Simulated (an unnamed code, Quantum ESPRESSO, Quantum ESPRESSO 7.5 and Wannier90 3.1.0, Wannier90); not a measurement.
# straight chain of alternating Ga and As, spacing 2.38 Å: Wannier functions and conductance

How many channels does the wire offer, and does a small Wannier basis get them right? The wire: straight chain of alternating Ga and As, spacing 2.38 Å.

Main program and level: Quantum ESPRESSO 7.5 and Wannier90 3.1.0; plane-wave DFT, PBE, GBRV ultrasoft pseudopotentials (cross-check by the unnamed code with PAW datasets).

**1. The starting structure**

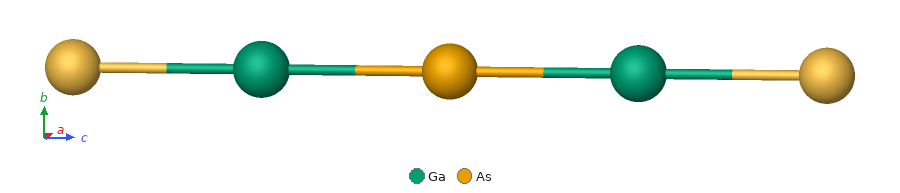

The starting structure, seen from the side, with the c axis across the page (gallium teal, arsenic orange). Some periodic images of atoms are drawn too.

The cell holds 2 atoms: 1 Ga and 1 As. Cell: a = 8.000 Å, b = 8.000 Å, c = 4.763 Å, α = 90.0°, β = 90.0°, γ = 90.0°. Vacuum lies along a and b. The structure's axis is c.

**2. Self-consistent run**

File scf.in:

```
&control
  prefix = 'scf'
  outdir = './out'
  pseudo_dir = './pseudo'
  calculation = 'scf'
  tprnfor = .true.
/
&system
  ibrav = 0
  nat = 2
  ntyp = 2
  ecutwfc = 34
  ecutrho = 170
  occupations = 'smearing'
  smearing = 'mv'
  degauss = 0.005
/
&electrons
  conv_thr = 1e-07
  mixing_beta = 0.4
  electron_maxstep = 120
  mixing_mode = 'local-TF'
/
ATOMIC_SPECIES
  Ga  69.7230  ga_pbe_v1.4.uspp.F.UPF
  As  74.9216  as_pbe_v1.uspp.F.UPF
CELL_PARAMETERS angstrom
  8.00000000000000 0.00000000000000 0.00000000000000
  0.00000000000000 8.00000000000000 0.00000000000000
  0.00000000000000 0.00000000000000 4.76340000000000
ATOMIC_POSITIONS crystal
  Ga  0.000000000000 0.000000000000 0.000000000000
  As  0.000000000000 0.000000000000 0.500000000000
K_POINTS automatic
  1 1 16 0 0 0
```

Run with:

```sh
OMP_NUM_THREADS=1 mpirun -n 2 pw.x -nk 1 -in scf.in > scf.out
```

What it wrote:

```text
Program PWSCF v.7.5 starts
[citation notice left out]

     Parallel version (MPI & OpenMP), running on       2 processor cores
     Number of MPI processes:                 2
     Threads/MPI process:                     1

     MPI processes distributed on     1 nodes
[...]
Current dimensions of program PWSCF are:
     Max number of different atomic species (ntypx) = 10
     Max number of k-points (npk) =  40000
     Max angular momentum in pseudopotentials (lmaxx) =  4
     Message from routine setup:
     using ibrav=0 with symmetry is DISCOURAGED, use correct ibrav instead

     R & G space division:  proc/nbgrp/npool/nimage =       2
     Subspace diagonalization in iterative solution of the eigenvalue problem:
     a serial algorithm will be used

     Parallelization info
     --------------------
     sticks:   dense  smooth     PW     G-vecs:    dense   smooth      PW
     Min        1546    1234    348                38540    27566    4100
     Max        1547    1235    349                38541    27567    4101
     Sum        3093    2469    697                77081    55133    8201

     Using Slab Decomposition

     bravais-lattice index     =            0
     lattice parameter (alat)  =      15.1178  a.u.
     unit-cell volume          =    2057.2811 (a.u.)^3
     number of atoms/cell      =            2
     number of atomic types    =            2
     number of electrons       =        24.00
     number of Kohn-Sham states=           16
     kinetic-energy cutoff     =      34.0000  Ry
     charge density cutoff     =     170.0000  Ry
     scf convergence threshold =      1.0E-07
     mixing beta               =       0.4000
     number of iterations used =            8  local-TF  mixing
     Exchange-correlation= SLA  PW   PBE  PBE
                           (   1   4   3   4   0   0   0)

     celldm(1)=  15.117809  celldm(2)=   0.000000  celldm(3)=   0.000000
     celldm(4)=   0.000000  celldm(5)=   0.000000  celldm(6)=   0.000000

     crystal axes: (cart. coord. in units of alat)
               a(1) = (   1.000000   0.000000   0.000000 )
               a(2) = (   0.000000   1.000000   0.000000 )
               a(3) = (   0.000000   0.000000   0.595425 )

     reciprocal axes: (cart. coord. in units 2 pi/alat)
               b(1) = (  1.000000  0.000000  0.000000 )
               b(2) = (  0.000000  1.000000  0.000000 )
               b(3) = (  0.000000  0.000000  1.679473 )

     PseudoPot. # 1 for Ga read from file:
     ./pseudo/ga_pbe_v1.4.uspp.F.UPF
     Pseudo is Ultrasoft + core correction, Zval = 19.0
     Generated by new atomic code, or converted to UPF format
     Using radial grid of  871 points,  6 beta functions with:
                l(1) =   0
                l(2) =   0
                l(3) =   1
                l(4) =   1
                l(5) =   2
                l(6) =   2
     Q(r) pseudized with  8 coefficients,  rinner =    1.250   1.250   1.250
                                                       1.250   1.250

     PseudoPot. # 2 for As read from file:
     ./pseudo/as_pbe_v1.uspp.F.UPF
     Pseudo is Ultrasoft + core correction, Zval =  5.0
     Generated by new atomic code, or converted to UPF format
     Using radial grid of  875 points,  6 beta functions with:
                l(1) =   0
                l(2) =   0
                l(3) =   1
                l(4) =   1
                l(5) =   2
                l(6) =   2
     Q(r) pseudized with  8 coefficients,  rinner =    1.300   1.300   1.300
                                                       1.300   1.300

     atomic species   valence    mass     pseudopotential
     Ga               19.00    69.72300     Ga( 1.00)
     As                5.00    74.92160     As( 1.00)

     16 Sym. Ops., with inversion, found

   Cartesian axes

     site n.     atom                  positions (alat units)
         1        Ga     tau(   1) = (   0.0000000   0.0000000   0.0000000  )
         2        As     tau(   2) = (   0.0000000   0.0000000   0.2977125  )

     number of k points=     9  Marzari-Vanderbilt smearing, width (Ry)=  0.0050
                       cart. coord. in units 2pi/alat
        k(    1) = (   0.0000000   0.0000000   0.0000000), wk =   0.1250000
        k(    2) = (   0.0000000   0.0000000   0.1049670), wk =   0.2500000
        k(    3) = (   0.0000000   0.0000000   0.2099341), wk =   0.2500000
        k(    4) = (   0.0000000   0.0000000   0.3149011), wk =   0.2500000
        k(    5) = (   0.0000000   0.0000000   0.4198682), wk =   0.2500000
        k(    6) = (   0.0000000   0.0000000   0.5248352), wk =   0.2500000
        k(    7) = (   0.0000000   0.0000000   0.6298022), wk =   0.2500000
        k(    8) = (   0.0000000   0.0000000   0.7347693), wk =   0.2500000
        k(    9) = (   0.0000000   0.0000000  -0.8397363), wk =   0.1250000

     Dense  grid:    77081 G-vectors     FFT dimensions: (  64,  64,  40)

     Smooth grid:    55133 G-vectors     FFT dimensions: (  60,  60,  36)

     Estimated max dynamical RAM per process >     145.40 MB

     Estimated total dynamical RAM >     290.80 MB

     Initial potential from superposition of free atoms

     starting charge      22.9998, renormalised to      24.0000

     negative rho (up, down):  2.450E-04 0.000E+00
     Starting wfcs are   16 randomized atomic wfcs

     total cpu time spent up to now is        0.9 secs

     per-process dynamical memory:    35.7 Mb

     Self-consistent Calculation

     iteration #  1     ecut=    34.00 Ry     beta= 0.40
     Davidson diagonalization with overlap
     ethr =  1.00E-02,  avg # of iterations =  6.1

     negative rho (up, down):  2.519E-02 0.000E+00

     total cpu time spent up to now is        2.6 secs

     total energy              =    -455.15075258 Ry
     estimated scf accuracy    <       7.40023812 Ry

     iteration #  2     ecut=    34.00 Ry     beta= 0.40
[...]
negative rho (up, down):  5.970E-02 0.000E+00

[...]
total energy              =    -455.42614150 Ry
     estimated scf accuracy    <       1.11829569 Ry

     iteration #  3     ecut=    34.00 Ry     beta= 0.40
[...]
negative rho (up, down):  9.254E-02 0.000E+00

[...]
total energy              =    -455.43966812 Ry
     estimated scf accuracy    <       0.22598575 Ry

     iteration #  4     ecut=    34.00 Ry     beta= 0.40
[...]
negative rho (up, down):  8.756E-02 0.000E+00

[...]
total energy              =    -455.45688671 Ry
     estimated scf accuracy    <       0.04158067 Ry

     iteration #  5     ecut=    34.00 Ry     beta= 0.40
[...]
negative rho (up, down):  7.446E-02 0.000E+00

[...]
total energy              =    -455.45464335 Ry
     estimated scf accuracy    <       0.01304384 Ry

     iteration #  6     ecut=    34.00 Ry     beta= 0.40
[...]
negative rho (up, down):  2.152E-02 0.000E+00

[...]
total energy              =    -455.45005863 Ry
     estimated scf accuracy    <       0.00434144 Ry

     iteration #  7     ecut=    34.00 Ry     beta= 0.40
[...]
negative rho (up, down):  6.025E-03 0.000E+00

[...]
total energy              =    -455.45050786 Ry
     estimated scf accuracy    <       0.00346928 Ry

     iteration #  8     ecut=    34.00 Ry     beta= 0.40
[...]
negative rho (up, down):  8.724E-04 0.000E+00

[...]
total energy              =    -455.45112616 Ry
     estimated scf accuracy    <       0.00014417 Ry

     iteration #  9     ecut=    34.00 Ry     beta= 0.40
[...]
negative rho (up, down):  2.228E-04 0.000E+00

[...]
total energy              =    -455.45105009 Ry
     estimated scf accuracy    <       0.00030818 Ry

     iteration # 10     ecut=    34.00 Ry     beta= 0.40
[...]
negative rho (up, down):  1.437E-04 0.000E+00

[...]
total energy              =    -455.45111953 Ry
     estimated scf accuracy    <       0.00001623 Ry

     iteration # 11     ecut=    34.00 Ry     beta= 0.40
[...]
negative rho (up, down):  1.096E-04 0.000E+00

[...]
total energy              =    -455.45112314 Ry
     estimated scf accuracy    <       0.00000291 Ry

     iteration # 12     ecut=    34.00 Ry     beta= 0.40
[...]
negative rho (up, down):  1.148E-04 0.000E+00

[...]
total energy              =    -455.45112258 Ry
     estimated scf accuracy    <       0.00000226 Ry

     iteration # 13     ecut=    34.00 Ry     beta= 0.40
[...]
negative rho (up, down):  1.095E-04 0.000E+00

[...]
End of self-consistent calculation

          k = 0.0000 0.0000 0.0000 (  6925 PWs)   bands (ev):

   -97.8177 -97.8177 -97.7836 -18.3366 -18.1299 -18.1299 -18.1233 -18.1233
   -13.4570  -6.2852  -5.5582  -4.2265  -4.2265   0.5598   1.3061   1.3062

          k = 0.0000 0.0000 0.1050 (  6913 PWs)   bands (ev):

   -97.8176 -97.8176 -97.7836 -18.3339 -18.1301 -18.1301 -18.1233 -18.1233
   -13.4472  -6.7656  -5.0140  -4.2030  -4.2030   0.5856   1.1687   1.1687

          k = 0.0000 0.0000 0.2099 (  6901 PWs)   bands (ev):

   -97.8176 -97.8176 -97.7836 -18.3260 -18.1307 -18.1307 -18.1233 -18.1232
   -13.4183  -7.4231  -4.1642  -4.1331  -4.1331   0.6633   0.8172   0.8172

          k = 0.0000 0.0000 0.3149 (  6869 PWs)   bands (ev):

   -97.8176 -97.8176 -97.7835 -18.3142 -18.1316 -18.1316 -18.1233 -18.1232
   -13.3725  -8.0296  -4.0194  -4.0194  -3.2359   0.3597   0.3597   0.7930

          k = 0.0000 0.0000 0.4199 (  6873 PWs)   bands (ev):

   -97.8176 -97.8176 -97.7836 -18.3002 -18.1326 -18.1326 -18.1233 -18.1232
   -13.3137  -8.5587  -3.8671  -3.8671  -2.2536  -0.1244  -0.1244   0.9757

          k = 0.0000 0.0000 0.5248 (  6849 PWs)   bands (ev):

   -97.8176 -97.8176 -97.7836 -18.2862 -18.1337 -18.1337 -18.1233 -18.1232
   -13.2487  -8.9958  -3.6866  -3.6866  -1.2317  -0.5856  -0.5856   1.2132

[...]
the Fermi energy is    -3.3642 ev

!    total energy              =    -455.45112308 Ry
     estimated scf accuracy    <       0.00000004 Ry
     smearing contrib. (-TS)   =      -0.00010970 Ry
     internal energy E=F+TS    =    -455.45101338 Ry

     The total energy is F=E-TS. E is the sum of the following terms:
     one-electron contribution =    -633.23160613 Ry
     hartree contribution      =     315.24850542 Ry
     xc contribution           =     -79.79157306 Ry
     ewald contribution        =     -57.67633961 Ry

     convergence has been achieved in  13 iterations

     negative rho (up, down):  1.095E-04 0.000E+00

     Forces acting on atoms (cartesian axes, Ry/au):

     atom    1 type  1   force =     0.00000000    0.00000000    0.00000000
     atom    2 type  2   force =     0.00000000    0.00000000    0.00000000

     Total force =     0.000000     Total SCF correction =     0.000000

[...]
=------------------------------------------------------------------------------=
   JOB DONE.
=------------------------------------------------------------------------------=
```

Elapsed: 21 s, on 2 MPI ranks of Arm Neoverse V1, shared host; peak memory 0.38 GiB.

Read from the output:

- free energy: -6196.7282 eV
- Fermi energy: -3.364 eV

The program's own clock; routines nest. Time by routine:

| routine | wall time (s) | calls |
| --- | --- | --- |
| PWSCF | 20.42 | 1 |
| electrons | 19.17 | 1 |
| c_bands | 8.61 | 13 |
| cegterg | 8.27 | 117 |
| h_psi | 6.96 | 501 |
| fftw | 6.9 | 11904 |
| vloc_psi | 6.33 | 501 |
| sum_band | 4.93 | 13 |
| newd | 3.4 | 14 |
| mix_rho | 2.11 | 13 |
| ffts | 1.23 | 1503 |
| init_run | 0.73 | 1 |
| calbec | 0.44 | 654 |
| v_of_rho | 0.36 | 14 |

The run needed 13 iterations to bring the estimated error under 1e-07 Ry.

**3. Full uniform mesh without symmetry**

Wannier90 needs the states on a whole uniform mesh, listed point by point, without symmetry.

nscf.in, as its differences from the input of step 2:

```diff
@@ -1,7 +1,6 @@
 &control
-  prefix = 'scf'
+  prefix = 'nscf'
   outdir = './out'
   pseudo_dir = './pseudo'
-  calculation = 'scf'
-  tprnfor = .true.
+  calculation = 'nscf'
 /
@@ -16,5 +15,8 @@
   degauss = 0.005
+  nosym = .true.
+  noinv = .true.
+  nbnd = 26
 /
 &electrons
-  conv_thr = 1e-07
+  conv_thr = 1e-09
   mixing_beta = 0.4
@@ -22,2 +24,3 @@
   mixing_mode = 'local-TF'
+  diago_full_acc = .true.
 /
@@ -33,3 +36,11 @@
   As  0.000000000000 0.000000000000 0.500000000000
-K_POINTS automatic
-  1 1 16 0 0 0
+K_POINTS crystal
+8
+  0.0000000000 0.0000000000 0.0000000000 0.125
+  0.0000000000 0.0000000000 0.1250000000 0.125
+  0.0000000000 0.0000000000 0.2500000000 0.125
+  0.0000000000 0.0000000000 0.3750000000 0.125
+  0.0000000000 0.0000000000 0.5000000000 0.125
+  0.0000000000 0.0000000000 0.6250000000 0.125
+  0.0000000000 0.0000000000 0.7500000000 0.125
+  0.0000000000 0.0000000000 0.8750000000 0.125
```

Run with:

```sh
cp -r out/scf.save out/nscf.save
cp out/scf.xml out/nscf.xml
OMP_NUM_THREADS=1 mpirun -n 2 pw.x -nk 1 -in nscf.in > nscf.out
```

What it wrote:

```text
[banner, memory and clock lines left out]
Program PWSCF v.7.5 starts
[citation notice left out]

[...]
bravais-lattice index     =            0
     lattice parameter (alat)  =      15.1178  a.u.
     unit-cell volume          =    2057.2811 (a.u.)^3
     number of atoms/cell      =            2
     number of atomic types    =            2
     number of electrons       =        24.00
     number of Kohn-Sham states=           26
     kinetic-energy cutoff     =      34.0000  Ry
     charge density cutoff     =     170.0000  Ry
     Exchange-correlation= SLA  PW   PBE  PBE
                           (   1   4   3   4   0   0   0)

[...]
PseudoPot. # 1 for Ga read from file:
     ./pseudo/ga_pbe_v1.4.uspp.F.UPF
     Pseudo is Ultrasoft + core correction, Zval = 19.0
     Generated by new atomic code, or converted to UPF format
     Using radial grid of  871 points,  6 beta functions with:
                l(1) =   0
                l(2) =   0
                l(3) =   1
                l(4) =   1
                l(5) =   2
                l(6) =   2
     Q(r) pseudized with  8 coefficients,  rinner =    1.250   1.250   1.250
                                                       1.250   1.250

     PseudoPot. # 2 for As read from file:
     ./pseudo/as_pbe_v1.uspp.F.UPF
     Pseudo is Ultrasoft + core correction, Zval =  5.0
     Generated by new atomic code, or converted to UPF format
     Using radial grid of  875 points,  6 beta functions with:
                l(1) =   0
                l(2) =   0
                l(3) =   1
                l(4) =   1
                l(5) =   2
                l(6) =   2
     Q(r) pseudized with  8 coefficients,  rinner =    1.300   1.300   1.300
                                                       1.300   1.300

     atomic species   valence    mass     pseudopotential
     Ga               19.00    69.72300     Ga( 1.00)
     As                5.00    74.92160     As( 1.00)

     No symmetry found

[...]
number of k points=     8  Marzari-Vanderbilt smearing, width (Ry)=  0.0050
[...]
Dense  grid:    77081 G-vectors     FFT dimensions: (  64,  64,  40)

     Smooth grid:    55133 G-vectors     FFT dimensions: (  60,  60,  36)

     The potential is recalculated from file :
     ./out/nscf.save/charge-density

     negative rho (up, down):  1.095E-04 0.000E+00
     Starting wfcs are   16 randomized atomic wfcs +   10 random wfcs

     Band Structure Calculation
     Davidson diagonalization with overlap
     c_bands:  1 eigenvalues not converged
     c_bands:  1 eigenvalues not converged
     c_bands:  1 eigenvalues not converged

     ethr =  4.17E-12,  avg # of iterations = 94.6

     End of band structure calculation

          k = 0.0000 0.0000 0.0000 (  6925 PWs)   bands (ev):

   -97.8131 -97.8131 -97.7795 -18.3332 -18.1261 -18.1261 -18.1192 -18.1191
   -13.4574  -6.2855  -5.5578  -4.2269  -4.2269   0.5595   1.3061   1.3061
     2.0320   3.1864   3.5438   3.5438   3.9236   4.9789   4.9789   6.1031
     6.1031   6.7051

          k = 0.0000 0.0000 0.2099 (  6901 PWs)   bands (ev):

   -97.8130 -97.8130 -97.7795 -18.3225 -18.1269 -18.1269 -18.1192 -18.1191
   -13.4188  -7.4230  -4.1641  -4.1335  -4.1335   0.6630   0.8172   0.8172
     2.1349   3.2882   3.5936   3.5936   4.0195   5.5447   5.5936   5.5936
     6.2962   6.2962

[...]
the Fermi energy is    -3.4662 ev
     (compare with:    -3.3642 eV, computed in scf)

[...]
```

Elapsed: 19 s, on 2 MPI ranks; peak memory 0.15 GiB; 39 s of CPU time.

This step gave:

| Quantity | Value |
| --- | --- |
| Fermi energy | -3.466 eV |

The program's own clock; routines nest. Time by routine:

| routine | wall time (s) | calls |
| --- | --- | --- |
| PWSCF | 18.81 | 1 |
| electrons | 18.18 | 1 |
| c_bands | 18.18 | 1 |
| cegterg | 17.81 | 40 |
| h_psi | 12.82 | 805 |
| vloc_psi | 11.71 | 805 |
| fftw | 10.85 | 18224 |
| h_psi:calbec | 0.55 | 805 |
| calbec | 0.54 | 805 |
| cdiaghg | 0.52 | 765 |
| add_vuspsi | 0.52 | 805 |
| s_psi | 0.51 | 805 |
| init_run | 0.45 | 1 |
| newd | 0.25 | 1 |

(Part 1 of 4 ends here.)

[Logs are printed without paths, hosts, clocks, repeated set-up lines and the standing remarks that a program may print on its own settings, such as how far it seeks lower states.]

[Hosts, paths, dates, database ids (printed as entryN), source tags and the programs' standing remarks are cut or masked in the printed files.]

[Maps of the electrostatic potential energy from the unnamed code leave out the sawtooth potential of an applied field or a dipole correction, so their vacuum need not be flat; planar profiles and work functions include it.]
